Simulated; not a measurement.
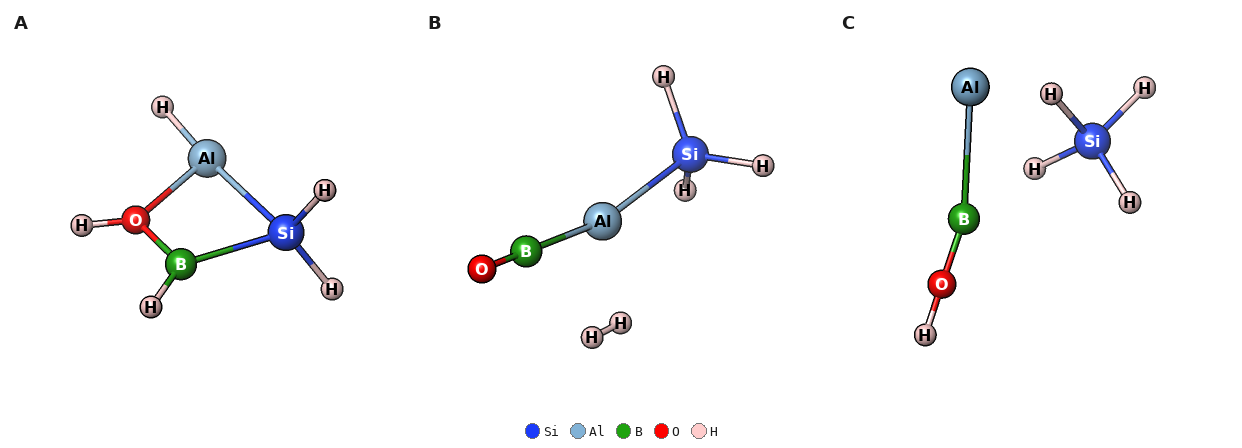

3 stationary structures of one formula. The species has charge +1 and is a spin singlet. Geometries: PBE-D4/def2-SVP. Electronic energies: PBE-D4/def2-SVP, without zero-point energy. No frequency run is at hand to confirm each as a minimum. Each is one conformer, not always the lowest.

Which structure is the most stable?

Answer. A is lowest; B lies 1.403 eV above it, C lies 1.567 eV above it.

Timing: 3 timed runs behind this (inputs of 9 atoms) took 54 to 98 s of wall time each, on 2 threads of Arm Neoverse V2. The hosts were shared, so the times are rough. The program was a development build.
